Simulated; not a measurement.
# States layer by layer in 2H-ZrCl₂ under honeycomb ZnO

The density of states of 2H-ZrCl₂ under honeycomb ZnO, projected onto the atoms of each layer (PBE-D3(BJ), 18 × 18 k-points in the plane). Symbols along the top name the layers, the dashed line is the valence edge. The brightest or darkest 1 % of values share one colour.

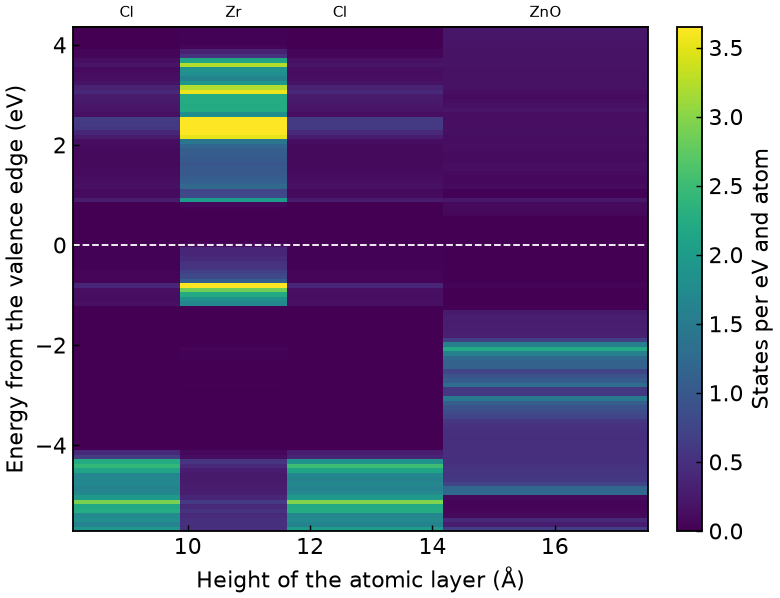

On this mesh of k-points the gap is 0.51 eV, and no layer has states in it. In the top 1 eV of the valence band the Zr layer at 10.7 Å has the most states per atom (1.29 per eV), in the lowest 1 eV of the conduction band the Zr layer at 10.7 Å (0.73). Only some of the empty bands were computed, so the map stops below the last of them and may lack states near its top. Both sheets share one cell in the plane, so at least one of them is strained.

The run (SCF, bands and DOS, PBE-D3(BJ), ZrZnCl2O, 5 atoms, k-mesh 18×18×1, cutoff 420 eV) took 39 s on 2 threads of Intel Xeon at 2.50GHz (Skylake/Cascade Lake), shared host.
